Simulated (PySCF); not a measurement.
# C2H8OSi2: core binding energies at several levels of theory

How much do the core binding energies of C2H8OSi2 (`C1C[SiH2]O[SiH2]1`) depend on the level of theory, and what does each level cost?

Programs: PySCF 2.14.0, with density-fitted response routines of our own. Each step states its level of theory. These are calculated values for one molecule in the gas phase, unless marked as measured. Atoms are numbered from 0 throughout.

## 1. The molecule as given

13 atoms, charge 0, multiplicity 1; geometry from: GFN2-xTB. The atoms were then displaced at random by about 0.01 Å, so the start is not that level's minimum.

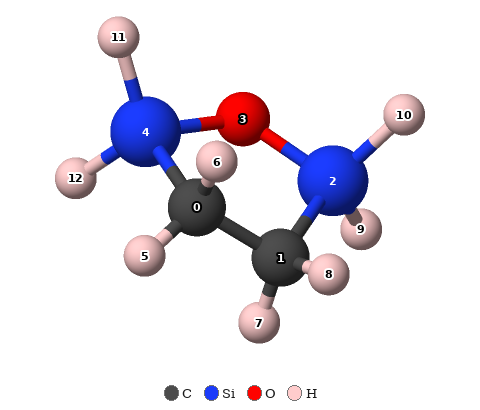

As it starts; carbon dark grey, silicon blue, oxygen red, hydrogen pink, atoms numbered.

## 2. Optimising the geometry at PBE0-D3(BJ)/def2-SVP

The job: settings as JSON, then the geometry in Å.

```
{"job": {"xc": "PBE0", "basis": "def2-SVP", "d3": "d3bj", "grid": 1, "shake": 0.01, "kind": "geom"}, "charge": 0, "multiplicity": 1}
C     -1.162060    -0.371210     0.106150
C      0.039800    -1.219050    -0.222950
Si     1.581940    -0.198730     0.203260
O      0.977800     1.304280     0.111700
Si    -0.671190     1.473800    -0.126130
H     -2.043070    -0.640060    -0.504810
H     -1.460220    -0.511810     1.143390
H      0.069770    -1.427700    -1.296000
H     -0.018830    -2.171930     0.306440
H      2.651470    -0.256150    -0.785410
H      2.065200    -0.377690     1.590720
H     -1.139700     2.372170     0.941270
H     -0.885070     2.007200    -1.477950
```

Run with:

```console
$ OMP_NUM_THREADS=1 python probes_run.py task.json out
```

The driver reads the jobs from task.json and runs them one after another.

The program printed:

```text
step   0  E = -734.59614563  max force = 0.033035
step   1  E = -734.60256127  max force = 0.008326
step   2  E = -734.60331205  max force = 0.002674
step   3  E = -734.60339514  max force = 0.001035
step   4  E = -734.60341598  max force = 0.000256
step   5  E = -734.60343351  max force = 0.000776
step   6  E = -734.60345790  max force = 0.001362
step   7  E = -734.60347574  max force = 0.001140
step   8  E = -734.60348206  max force = 0.000424
optimisation converged
```

It took 47 s on 1 thread of Arm Neoverse V1, shared host; peak memory 0.5 GiB.

Step by step:

```tsv
step	energy from step 0 (eV)	largest force component (eV/Å)
0	0.0000	1.6987
1	-0.1746	0.4281
2	-0.1950	0.1375
3	-0.1973	0.0532
4	-0.1978	0.0132
5	-0.1983	0.0399
6	-0.1990	0.0700
7	-0.1995	0.0586
8	-0.1996	0.0218
```

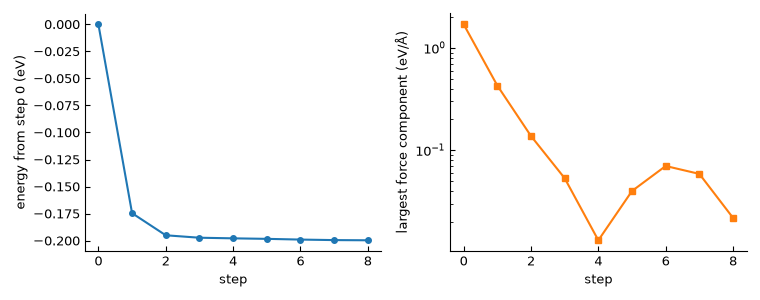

Energy and largest force along the relaxation.

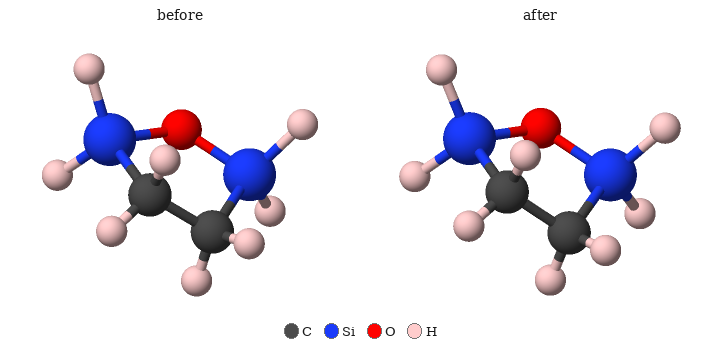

Before and after, at one scale.

Close pairs (by a distance rule), those that changed most:

```tsv
bond	before (Å)	after (Å)	change (Å)
Si2–O3	1.622	1.680	+0.058
C0–C1	1.507	1.545	+0.038
Si2–H9	1.458	1.492	+0.034
C0–Si4	1.923	1.897	-0.026
Si4–H12	1.469	1.495	+0.026
Si4–H11	1.472	1.491	+0.020
C0–H6	1.088	1.104	+0.016
Si2–H10	1.480	1.495	+0.015
```

The end geometry stands in the next job.

```tsv
at the end point	value
point group (found at 0.08 Å tolerance)	C2
rotational constants (GHz, main isotopes)	4.779, 3.127, 2.068
dipole moment (D)	1.90
```

## 3. Core holes by ΔSCF: SCAN, X2C

The job: settings as JSON, then the geometry in Å.

```
{"job": {"kind": "xps"}, "charge": 0, "multiplicity": 1}
C     -1.276803    -0.588226    -0.179621
C     -0.071267    -1.467875    -0.581332
Si     1.489055    -0.511720    -0.081764
O      0.916593     1.063606    -0.197139
Si    -0.741435     1.214474    -0.430156
H     -2.192945    -0.855789    -0.730332
H     -1.505540    -0.721447     0.892247
H     -0.043583    -1.596946    -1.677539
H     -0.127605    -2.479598    -0.148551
H      2.643419    -0.720949    -1.002950
H      1.926946    -0.799556     1.318049
H     -1.326127     2.159801     0.564327
H     -1.022300     1.721231    -1.807843
```

With the program's defaults for keys left out, this is: delta-SCF UKS SCAN, pcX-2 on the ionised atom, pcseg-1 elsewhere, spin-free X2C.

The program printed:

```text
ground state, core basis on atom 0 (C), 149 functions
  cycle   1  E = -736.24227719  |g| = 8.14e-01
  cycle   2  E = -735.82558877  |g| = 1.62e+00
  cycle   3  E = -736.37332219  |g| = 2.01e-01
  cycle   4  E = -736.38123867  |g| = 8.37e-02
  cycle   5  E = -736.38305695  |g| = 1.64e-02
  cycle   6  E = -736.38312969  |g| = 3.47e-03
  cycle   7  E = -736.38313379  |g| = 1.12e-03
  cycle   8  E = -736.38313375  |g| = 4.15e-04
  E(ground) = -736.45438810 Eh
hole in C 1s of atom 0
  cycle   1  E = -725.13629674  |g| = 1.51e+00
  cycle   2  E = -724.35810640  |g| = 1.89e+00
  cycle   3  E = -725.65880159  |g| = 3.64e-01
  cycle   4  E = -725.68906251  |g| = 2.54e-01
  cycle   5  E = -725.71219927  |g| = 7.04e-02
  cycle   6  E = -725.71410041  |g| = 8.82e-03
  cycle   7  E = -725.71413985  |g| = 4.51e-03
  cycle   8  E = -725.71415372  |g| = 1.71e-03
  cycle   9  E = -725.71415596  |g| = 1.02e-03
  cycle  10  E = -725.71415895  |g| = 3.25e-04
  E(ion) = -725.78428316 Eh   <S^2> = 0.7695   hole on atom = 1.000   binding energy = 290.348 eV
ground state, core basis on atom 2 (Si), 160 functions
  cycle   1  E = -736.48282149  |g| = 2.89e-01
  cycle   2  E = -736.48292150  |g| = 4.62e-02
  cycle   3  E = -736.48294981  |g| = 3.47e-02
  cycle   4  E = -736.48313690  |g| = 6.41e-03
  cycle   5  E = -736.48314734  |g| = 1.69e-03
  cycle   6  E = -736.48314847  |g| = 3.70e-04
  E(ground) = -736.51312274 Eh
hole in Si 1s of atom 2
  cycle   1  E = -667.54129951  |g| = 4.35e+00
  cycle   2  E = -667.51528575  |g| = 2.20e+00
  cycle   3  E = -668.20554674  |g| = 8.21e-01
  cycle   4  E = -668.55058554  |g| = 3.30e-01
  cycle   5  E = -668.58280193  |g| = 1.87e-01
  cycle   6  E = -668.59701199  |g| = 4.06e-02
  cycle   7  E = -668.59744464  |g| = 2.37e-02
  cycle   8  E = -668.59775345  |g| = 3.90e-03
  cycle   9  E = -668.59776250  |g| = 1.15e-03
  cycle  10  E = -668.59776418  |g| = 3.31e-04
  E(ion) = -668.63560789 Eh   <S^2> = 0.7522   hole on atom = 1.000   binding energy = 1847.041 eV
hole in Si 2p of atom 2
  cycle   1  E = -732.20210537  |g| = 1.24e+00
  cycle   2  E = -732.03847468  |g| = 1.14e+00
  cycle   3  E = -732.47519445  |g| = 3.08e-01
  cycle   4  E = -732.51609354  |g| = 1.51e-01
  cycle   5  E = -732.52329360  |g| = 6.21e-02
  cycle   6  E = -732.52494643  |g| = 1.82e-02
  cycle   7  E = -732.52510773  |g| = 5.43e-03
  cycle   8  E = -732.52512260  |g| = 9.97e-04
  cycle   9  E = -732.52512257  |g| = 2.99e-04
  E(ion) = -732.56606940 Eh   <S^2> = 0.7515   hole on atom = 1.003   binding energy = 107.405 eV
  2p3/2 = 107.154 eV   2p1/2 = 107.779 eV
ground state, core basis on atom 3 (O), 149 functions
  cycle   1  E = -736.41662064  |g| = 1.11e-01
  cycle   2  E = -736.41437808  |g| = 1.29e-01
  cycle   3  E = -736.41690304  |g| = 5.58e-02
  cycle   4  E = -736.41742830  |g| = 7.49e-03
  cycle   5  E = -736.41744366  |g| = 1.24e-03
  cycle   6  E = -736.41744702  |g| = 3.82e-04
  E(ground) = -736.48560005 Eh
hole in O 1s of atom 3
  cycle   1  E = -715.82537350  |g| = 2.23e+00
  cycle   2  E = -715.34348139  |g| = 2.22e+00
  cycle   3  E = -716.61341947  |g| = 3.94e-01
  cycle   4  E = -716.65373410  |g| = 1.31e-01
  cycle   5  E = -716.66163760  |g| = 5.73e-02
  cycle   6  E = -716.66343184  |g| = 1.07e-02
  cycle   7  E = -716.66349420  |g| = 3.17e-03
  cycle   8  E = -716.66349890  |g| = 8.77e-04
  cycle   9  E = -716.66350036  |g| = 1.76e-04
  E(ion) = -716.73161049 Eh   <S^2> = 0.7625   hole on atom = 1.000   binding energy = 537.533 eV
```

Wall time 25 s (1 thread of Arm Neoverse V1, shared host); peak memory 0.53 GiB.

Binding energies by hole, beside the orbital energy of the ground state; the difference holds orbital relaxation and, for a density functional, its self-interaction error:

```tsv
hole	stands for	environment	ΔSCF (eV; 2p as the shell's mean)	−ε (eV)	⟨S²⟩
C1s on C0	C0, C1	sp3 CH2 bonded to Si	290.35	273.7	0.770
Si1s on Si2	Si2, Si4	silicon bonded to C, O, 2 H, in a 5-membered ring	1847.04	1793.8	0.752
Si2p on Si2	Si2, Si4	silicon bonded to C, O, 2 H, in a 5-membered ring	107.36	96.5	0.752
O1s on O3	O3	oxygen bonded to 2 Si, in a 5-membered ring	537.53	516.3	0.762
```

Each hole run stands for the others of its class of like atoms.

With the spin-orbit splitting: Si2 2p3/2 107.15, 2p1/2 107.78 eV. The table gives each 2p level as the mean over the whole 2p shell (two parts 2p3/2, one part 2p1/2), which differs a little from the single hole in the log.

## 4. Core holes by ΔSCF: B3LYP, X2C

Settings changed since step 3:

```diff
@@ -1,2 +1,2 @@
-{"job": {"kind": "xps"}, "charge": 0, "multiplicity": 1}
+{"job": {"kind": "xps", "xc": "B3LYP"}, "charge": 0, "multiplicity": 1}
 C     -1.276803    -0.588226    -0.179621
```

Method: delta-SCF UKS B3LYP, pcX-2 on the ionised atom, pcseg-1 elsewhere, spin-free X2C.

The program printed:

```text
ground state, core basis on atom 0 (C), 149 functions
  cycle   1  E = -736.37779104  |g| = 7.98e-01
  cycle   2  E = -736.06963712  |g| = 1.46e+00
  cycle   3  E = -736.50223058  |g| = 1.42e-01
  cycle   4  E = -736.50589994  |g| = 6.72e-02
  cycle   5  E = -736.50702635  |g| = 1.05e-02
  cycle   6  E = -736.50705544  |g| = 1.71e-03
  cycle   7  E = -736.50705672  |g| = 2.63e-04
  E(ground) = -736.50699333 Eh
hole in C 1s of atom 0
  cycle   1  E = -725.26510318  |g| = 1.52e+00
  cycle   2  E = -724.65270342  |g| = 1.81e+00
  cycle   3  E = -725.80072291  |g| = 2.88e-01
  cycle   4  E = -725.82495364  |g| = 1.63e-01
  cycle   5  E = -725.83430129  |g| = 4.21e-02
  cycle   6  E = -725.83500548  |g| = 4.92e-03
  cycle   7  E = -725.83501837  |g| = 2.42e-03
  cycle   8  E = -725.83502380  |g| = 9.20e-04
  cycle   9  E = -725.83502442  |g| = 3.10e-04
  E(ion) = -725.83496844 Eh   <S^2> = 0.7603   hole on atom = 1.000   binding energy = 290.401 eV
ground state, core basis on atom 2 (Si), 160 functions
  cycle   1  E = -736.57998236  |g| = 1.67e-01
  cycle   2  E = -736.58012346  |g| = 4.35e-02
  cycle   3  E = -736.58023616  |g| = 2.40e-02
  cycle   4  E = -736.58033373  |g| = 5.73e-03
  cycle   5  E = -736.58034356  |g| = 9.34e-04
  cycle   6  E = -736.58034428  |g| = 2.43e-04
  E(ground) = -736.58043183 Eh
hole in Si 1s of atom 2
  cycle   1  E = -667.67801335  |g| = 4.39e+00
  cycle   2  E = -667.96704236  |g| = 2.04e+00
  cycle   3  E = -668.53412902  |g| = 6.68e-01
  cycle   4  E = -668.70699867  |g| = 3.30e-01
  cycle   5  E = -668.74397732  |g| = 1.28e-01
  cycle   6  E = -668.75099296  |g| = 1.83e-02
  cycle   7  E = -668.75111655  |g| = 9.36e-03
  cycle   8  E = -668.75116476  |g| = 8.37e-04
  cycle   9  E = -668.75116476  |g| = 1.87e-04
  E(ion) = -668.75121601 Eh   <S^2> = 0.7517   hole on atom = 1.000   binding energy = 1845.727 eV
hole in Si 2p of atom 2
  cycle   1  E = -732.30835885  |g| = 1.23e+00
  cycle   2  E = -732.29528252  |g| = 1.01e+00
  cycle   3  E = -732.60835624  |g| = 2.31e-01
  cycle   4  E = -732.62797694  |g| = 1.21e-01
  cycle   5  E = -732.63286925  |g| = 3.71e-02
  cycle   6  E = -732.63348779  |g| = 8.90e-03
  cycle   7  E = -732.63352971  |g| = 1.15e-03
  cycle   8  E = -732.63353077  |g| = 3.26e-04
  E(ion) = -732.63362077 Eh   <S^2> = 0.7519   hole on atom = 1.002   binding energy = 107.398 eV
  2p3/2 = 107.150 eV   2p1/2 = 107.771 eV
ground state, core basis on atom 3 (O), 149 functions
  cycle   1  E = -736.53927160  |g| = 7.34e-02
  cycle   2  E = -736.53882915  |g| = 6.43e-02
  cycle   3  E = -736.53934689  |g| = 3.75e-02
  cycle   4  E = -736.53958095  |g| = 4.48e-03
  cycle   5  E = -736.53958702  |g| = 6.24e-04
  cycle   6  E = -736.53958790  |g| = 1.85e-04
  E(ground) = -736.53948889 Eh
hole in O 1s of atom 3
  cycle   1  E = -715.96344448  |g| = 2.24e+00
  cycle   2  E = -715.60128985  |g| = 2.18e+00
  cycle   3  E = -716.76802561  |g| = 3.04e-01
  cycle   4  E = -716.79236643  |g| = 8.47e-02
  cycle   5  E = -716.79541603  |g| = 3.33e-02
  cycle   6  E = -716.79599523  |g| = 3.60e-03
  cycle   7  E = -716.79600324  |g| = 1.12e-03
  cycle   8  E = -716.79600311  |g| = 2.91e-04
  E(ion) = -716.79609940 Eh   <S^2> = 0.7569   hole on atom = 1.000   binding energy = 537.245 eV
```

It took 30 s on 1 thread of Arm Neoverse V1, shared host; peak memory 0.62 GiB.

The holes in one table. −ε is the ground-state orbital energy:

```tsv
hole	stands for	environment	ΔSCF (eV; 2p as the shell's mean)	−ε (eV)	⟨S²⟩
C1s on C0	C0, C1	sp3 CH2 bonded to Si	290.40	277.0	0.760
Si1s on Si2	Si2, Si4	silicon bonded to C, O, 2 H, in a 5-membered ring	1845.73	1803.3	0.752
Si2p on Si2	Si2, Si4	silicon bonded to C, O, 2 H, in a 5-membered ring	107.36	99.1	0.752
O1s on O3	O3	oxygen bonded to 2 Si, in a 5-membered ring	537.24	520.5	0.757
```

Each hole run stands for the others of its class of like atoms.

With the spin-orbit splitting: Si2 2p3/2 107.15, 2p1/2 107.77 eV. The table gives each 2p level as the mean over the whole 2p shell (two parts 2p3/2, one part 2p1/2), which differs a little from the single hole in the log.

## 5. X-ray photoelectron lines: PBE0, X2C

Settings changed since step 4:

```diff
@@ -1,2 +1,2 @@
-{"job": {"kind": "xps", "xc": "B3LYP"}, "charge": 0, "multiplicity": 1}
+{"job": {"kind": "xps", "xc": "PBE0"}, "charge": 0, "multiplicity": 1}
 C     -1.276803    -0.588226    -0.179621
```

With the program's defaults for keys left out, this is: delta-SCF UKS PBE0, pcX-2 on the ionised atom, pcseg-1 elsewhere, spin-free X2C.

The program printed:

```text
ground state, core basis on atom 0 (C), 149 functions
  cycle   1  E = -735.92858627  |g| = 7.12e-01
  cycle   2  E = -735.73369438  |g| = 1.21e+00
  cycle   3  E = -736.02917718  |g| = 1.07e-01
  cycle   4  E = -736.03124331  |g| = 5.12e-02
  cycle   5  E = -736.03190677  |g| = 6.85e-03
  cycle   6  E = -736.03191964  |g| = 1.15e-03
  cycle   7  E = -736.03192001  |g| = 2.11e-04
  E(ground) = -736.03204353 Eh
hole in C 1s of atom 0
  cycle   1  E = -724.80810169  |g| = 1.52e+00
  cycle   2  E = -724.34020875  |g| = 1.69e+00
  cycle   3  E = -725.34575027  |g| = 2.76e-01
  cycle   4  E = -725.37020796  |g| = 1.38e-01
  cycle   5  E = -725.37699350  |g| = 3.70e-02
  cycle   6  E = -725.37754500  |g| = 4.54e-03
  cycle   7  E = -725.37755928  |g| = 2.32e-03
  cycle   8  E = -725.37756214  |g| = 9.95e-04
  cycle   9  E = -725.37756369  |g| = 3.12e-04
  E(ion) = -725.37765756 Eh   <S^2> = 0.7637   hole on atom = 1.000   binding energy = 289.921 eV
ground state, core basis on atom 2 (Si), 160 functions
  cycle   1  E = -736.10385581  |g| = 2.10e-01
  cycle   2  E = -736.10395300  |g| = 3.58e-02
  cycle   3  E = -736.10398205  |g| = 2.78e-02
  cycle   4  E = -736.10414071  |g| = 5.87e-03
  cycle   5  E = -736.10415001  |g| = 9.20e-04
  cycle   6  E = -736.10415024  |g| = 2.52e-04
  E(ground) = -736.10436332 Eh
hole in Si 1s of atom 2
  cycle   1  E = -667.23356284  |g| = 4.38e+00
  cycle   2  E = -667.65447861  |g| = 1.90e+00
  cycle   3  E = -668.14390198  |g| = 5.84e-01
  cycle   4  E = -668.27472105  |g| = 2.81e-01
  cycle   5  E = -668.30219157  |g| = 1.01e-01
  cycle   6  E = -668.30658282  |g| = 1.33e-02
  cycle   7  E = -668.30665211  |g| = 6.66e-03
  cycle   8  E = -668.30667480  |g| = 6.42e-04
  cycle   9  E = -668.30667491  |g| = 1.76e-04
  E(ion) = -668.30684818 Eh   <S^2> = 0.7518   hole on atom = 1.000   binding energy = 1844.864 eV
hole in Si 2p of atom 2
  cycle   1  E = -731.84580892  |g| = 1.23e+00
  cycle   2  E = -731.88726712  |g| = 9.30e-01
  cycle   3  E = -732.15017313  |g| = 2.07e-01
  cycle   4  E = -732.16618803  |g| = 1.02e-01
  cycle   5  E = -732.16971603  |g| = 3.18e-02
  cycle   6  E = -732.17017262  |g| = 6.77e-03
  cycle   7  E = -732.17019762  |g| = 1.12e-03
  cycle   8  E = -732.17019820  |g| = 3.38e-04
  E(ion) = -732.17040467 Eh   <S^2> = 0.7524   hole on atom = 1.002   binding energy = 107.048 eV
  2p3/2 = 106.801 eV   2p1/2 = 107.419 eV
ground state, core basis on atom 3 (O), 149 functions
  cycle   1  E = -736.06401144  |g| = 9.43e-02
  cycle   2  E = -736.06370177  |g| = 5.63e-02
  cycle   3  E = -736.06385008  |g| = 5.01e-02
  cycle   4  E = -736.06427969  |g| = 3.52e-03
  cycle   5  E = -736.06428317  |g| = 5.37e-04
  cycle   6  E = -736.06428271  |g| = 1.42e-04
  E(ground) = -736.06437142 Eh
hole in O 1s of atom 3
  cycle   1  E = -715.50157022  |g| = 2.24e+00
  cycle   2  E = -715.25641869  |g| = 2.07e+00
  cycle   3  E = -716.31382777  |g| = 2.84e-01
  cycle   4  E = -716.33574320  |g| = 7.38e-02
  cycle   5  E = -716.33805956  |g| = 2.79e-02
  cycle   6  E = -716.33846301  |g| = 3.03e-03
  cycle   7  E = -716.33846719  |g| = 1.10e-03
  cycle   8  E = -716.33846795  |g| = 3.12e-04
  E(ion) = -716.33860632 Eh   <S^2> = 0.7582   hole on atom = 1.000   binding energy = 536.765 eV
```

Run time: 29 s. Hardware: 1 thread of Arm Neoverse V1, shared host; peak memory 0.69 GiB.

The holes in one table. −ε is the ground-state orbital energy:

```tsv
hole	stands for	environment	ΔSCF (eV; 2p as the shell's mean)	−ε (eV)	⟨S²⟩
C1s on C0	C0, C1	sp3 CH2 bonded to Si	289.92	278.4	0.764
Si1s on Si2	Si2, Si4	silicon bonded to C, O, 2 H, in a 5-membered ring	1844.86	1807.0	0.752
Si2p on Si2	Si2, Si4	silicon bonded to C, O, 2 H, in a 5-membered ring	107.01	99.8	0.752
O1s on O3	O3	oxygen bonded to 2 Si, in a 5-membered ring	536.77	522.7	0.758
```

Each hole run stands for the others of its class of like atoms.

With the spin-orbit splitting: Si2 2p3/2 106.80, 2p1/2 107.42 eV. The table gives each 2p level as the mean over the whole 2p shell (two parts 2p3/2, one part 2p1/2), which differs a little from the single hole in the log.

## 6. X-ray photoelectron lines: PBE, X2C

Settings changed since step 5:

```diff
@@ -1,2 +1,2 @@
-{"job": {"kind": "xps", "xc": "PBE0"}, "charge": 0, "multiplicity": 1}
+{"job": {"kind": "xps", "xc": "PBE"}, "charge": 0, "multiplicity": 1}
 C     -1.276803    -0.588226    -0.179621
```

Method: delta-SCF UKS PBE, pcX-2 on the ionised atom, pcseg-1 elsewhere, spin-free X2C.

The program printed:

```text
ground state, core basis on atom 0 (C), 149 functions
  cycle   1  E = -735.79956952  |g| = 8.72e-01
  cycle   2  E = -735.05186248  |g| = 2.04e+00
  cycle   3  E = -735.94555947  |g| = 2.56e-01
  cycle   4  E = -735.95798381  |g| = 1.28e-01
  cycle   5  E = -735.96193909  |g| = 2.47e-02
  cycle   6  E = -735.96212442  |g| = 5.18e-03
  cycle   7  E = -735.96213181  |g| = 9.88e-04
  cycle   8  E = -735.96213119  |g| = 1.60e-04
  E(ground) = -735.96224718 Eh
hole in C 1s of atom 0
  cycle   1  E = -724.74980445  |g| = 1.53e+00
  cycle   2  E = -723.59116719  |g| = 2.14e+00
  cycle   3  E = -725.25305787  |g| = 3.96e-01
  cycle   4  E = -725.26994076  |g| = 3.61e-01
  cycle   5  E = -725.31811740  |g| = 8.18e-02
  cycle   6  E = -725.32095343  |g| = 9.34e-03
  cycle   7  E = -725.32099944  |g| = 2.95e-03
  cycle   8  E = -725.32100346  |g| = 9.30e-04
  cycle   9  E = -725.32100441  |g| = 3.89e-04
  E(ion) = -725.32109904 Eh   <S^2> = 0.7612   hole on atom = 1.000   binding energy = 289.560 eV
ground state, core basis on atom 2 (Si), 160 functions
  cycle   1  E = -736.03464227  |g| = 2.69e-01
  cycle   2  E = -736.03462786  |g| = 5.44e-02
  cycle   3  E = -736.03453319  |g| = 4.88e-02
  cycle   4  E = -736.03499368  |g| = 1.38e-02
  cycle   5  E = -736.03504168  |g| = 3.22e-03
  cycle   6  E = -736.03504312  |g| = 9.13e-04
  cycle   7  E = -736.03504247  |g| = 1.25e-04
  E(ground) = -736.03528447 Eh
hole in Si 1s of atom 2
  cycle   1  E = -667.19796943  |g| = 4.42e+00
  cycle   2  E = -665.49801320  |g| = 2.73e+00
  cycle   3  E = -663.52228176  |g| = 2.27e+00
  cycle   4  E = -668.14697385  |g| = 5.29e-01
  cycle   5  E = -668.11393526  |g| = 6.49e-01
  cycle   6  E = -668.26551770  |g| = 1.66e-01
  cycle   7  E = -668.28042116  |g| = 3.10e-02
  cycle   8  E = -668.28088570  |g| = 1.15e-02
  cycle   9  E = -668.28094832  |g| = 4.02e-03
  cycle  10  E = -668.28095511  |g| = 5.20e-04
  cycle  11  E = -668.28095600  |g| = 6.74e-05
  E(ion) = -668.28114951 Eh   <S^2> = 0.7514   hole on atom = 1.000   binding energy = 1843.684 eV
hole in Si 2p of atom 2
  cycle   1  E = -731.78568082  |g| = 1.23e+00
  cycle   2  E = -731.35873540  |g| = 1.38e+00
  cycle   3  E = -732.03843288  |g| = 3.60e-01
  cycle   4  E = -732.09873748  |g| = 1.88e-01
  cycle   5  E = -732.10966867  |g| = 9.26e-02
  cycle   6  E = -732.11317918  |g| = 3.02e-02
  cycle   7  E = -732.11362914  |g| = 3.51e-03
  cycle   8  E = -732.11363545  |g| = 1.05e-03
  cycle   9  E = -732.11363490  |g| = 4.99e-04
  E(ion) = -732.11387313 Eh   <S^2> = 0.7516   hole on atom = 1.002   binding energy = 106.707 eV
  2p3/2 = 106.447 eV   2p1/2 = 107.073 eV
ground state, core basis on atom 3 (O), 149 functions
  cycle   1  E = -735.99334506  |g| = 1.18e-01
  cycle   2  E = -735.99198202  |g| = 9.69e-02
  cycle   3  E = -735.99219001  |g| = 9.43e-02
  cycle   4  E = -735.99374916  |g| = 9.44e-03
  cycle   5  E = -735.99377601  |g| = 1.42e-03
  cycle   6  E = -735.99377560  |g| = 5.40e-04
  cycle   7  E = -735.99377711  |g| = 6.60e-05
  E(ground) = -735.99384960 Eh
hole in O 1s of atom 3
  cycle   1  E = -715.43841053  |g| = 2.26e+00
  cycle   2  E = -714.61797420  |g| = 2.48e+00
  cycle   3  E = -716.20789292  |g| = 4.35e-01
  cycle   4  E = -716.25570425  |g| = 1.97e-01
  cycle   5  E = -716.27394843  |g| = 7.66e-02
  cycle   6  E = -716.27697640  |g| = 1.21e-02
  cycle   7  E = -716.27706269  |g| = 3.22e-03
  cycle   8  E = -716.27706821  |g| = 3.12e-04
  E(ion) = -716.27725586 Eh   <S^2> = 0.7566   hole on atom = 1.000   binding energy = 536.516 eV
```

It took 16 s on 1 thread of Arm Neoverse V1, shared host; peak memory 0.6 GiB.

Binding energies by hole, beside the orbital energy of the ground state; the difference holds orbital relaxation and, for a density functional, its self-interaction error:

```tsv
hole	stands for	environment	ΔSCF (eV; 2p as the shell's mean)	−ε (eV)	⟨S²⟩
C1s on C0	C0, C1	sp3 CH2 bonded to Si	289.56	269.2	0.761
Si1s on Si2	Si2, Si4	silicon bonded to C, O, 2 H, in a 5-membered ring	1843.68	1783.8	0.751
Si2p on Si2	Si2, Si4	silicon bonded to C, O, 2 H, in a 5-membered ring	106.66	94.3	0.752
O1s on O3	O3	oxygen bonded to 2 Si, in a 5-membered ring	536.52	510.3	0.757
```

Each hole run stands for the others of its class of like atoms.

With the spin-orbit splitting: Si2 2p3/2 106.45, 2p1/2 107.07 eV. The table gives each 2p level as the mean over the whole 2p shell (two parts 2p3/2, one part 2p1/2), which differs a little from the single hole in the log.

(Part 1 of 2 ends here.)
